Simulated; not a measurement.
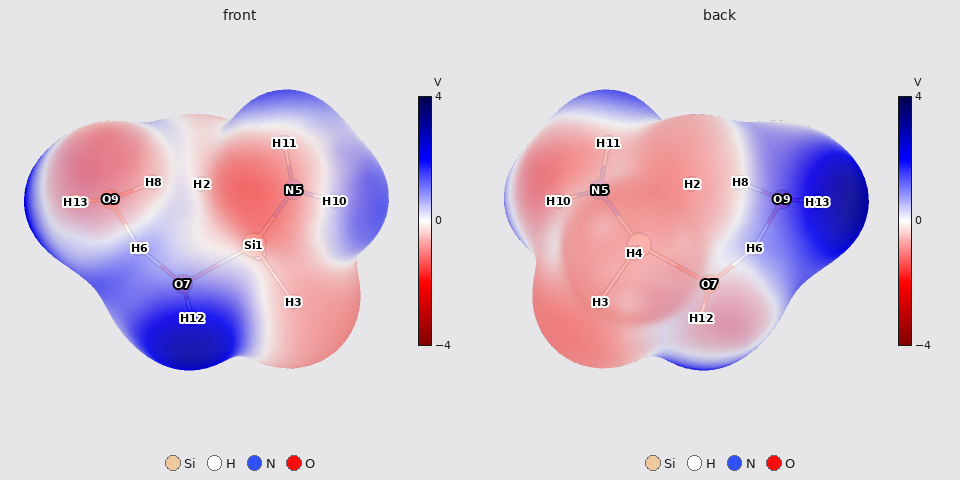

Figure 1: H8NO2Si···H. The electrostatic potential painted on the density surface at 0.002 e/bohr³, seen from the front and from behind; the colour scale runs from red (negative) to blue (positive).

A transition-state structure; geometry: PBE0-D4/def2-TZVP.

The calculation used an electronic-structure code, RKS PBE0-D4/def2-TZVPP.

```yaml
atoms:
  - { symbol: Si, position_ang: [-0.6414, -0.5978, 0.5225] }
  - { symbol: H, position_ang: [0.7334, 0.3817, 0.8873] }
  - { symbol: H, position_ang: [-1.8139, -1.4079, -0.0175] }
  - { symbol: H, position_ang: [-0.1426, -1.5250, 1.5776] }
  - { symbol: N, position_ang: [-1.5457, 0.8272, 0.8004] }
  - { symbol: H, position_ang: [1.1288, -0.0907, -1.2223] }
  - { symbol: O, position_ang: [0.2447, -0.8851, -1.0104] }
  - { symbol: H, position_ang: [1.4116, 0.7390, 0.0533] }
  - { symbol: O, position_ang: [1.8805, 0.7940, -0.9610] }
  - { symbol: H, position_ang: [-2.5507, 0.8213, 0.7475] }
  - { symbol: H, position_ang: [-1.1620, 1.6543, 1.2240] }
  - { symbol: H, position_ang: [-0.3290, -1.1893, -1.7177] }
  - { symbol: H, position_ang: [2.7865, 0.4783, -0.8837] }
```

**Where is the surface potential most negative and most positive?**

The most negative region (about −1.1 V, or −25 kcal/mol for a unit charge) lies over N5, the most positive (about +3.0 V, or +69 kcal/mol for a unit charge) over H13. N5 is a likely acceptor of a hydrogen bond.

The PBE0-D4/def2-TZVPP run behind this (13 atoms in its input) needed 1.3 s of wall time on 8 threads of Arm Neoverse V2. Command: `dft run in.yaml --threads 8 --pin off --events-out ev --progress --plain --max-ram 19148MiB`. The host was shared, so the time is rough. The program was a development build.
